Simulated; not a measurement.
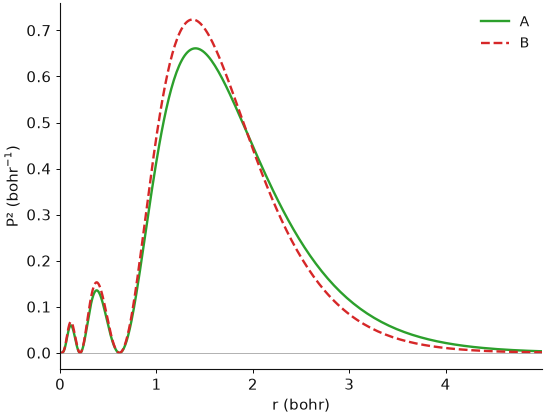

Two charge states of rhenium were computed: Re²⁺ in [Xe] 4f14 5d5 (5d: 3 up, 2 down); Re³⁺ in [Xe] 4f14 5d4 (both spins equally filled). Computed with the in-house radial solver: scalar-relativistic Kohn-Sham, PBE, spin-polarised, spherical densities, point nucleus.

The plot shows P² of the 5d down orbital in both runs (large components where relativistic).

Assign A and B.

Answer. A is Re²⁺ in [Xe] 4f14 5d5 (5d: 3 up, 2 down) (⟨r⟩ = 1.79 bohr, eigenvalue −21.0 eV); B is Re³⁺ in [Xe] 4f14 5d4 (both spins equally filled) (⟨r⟩ = 1.68 bohr, eigenvalue −33.1 eV). Fewer electrons screen less, so the orbital shrinks.

Time and hardware: of two timed runs behind this, the shorter took 0.41 s of wall time and the longer 0.43 s, on one thread (processor not recorded).
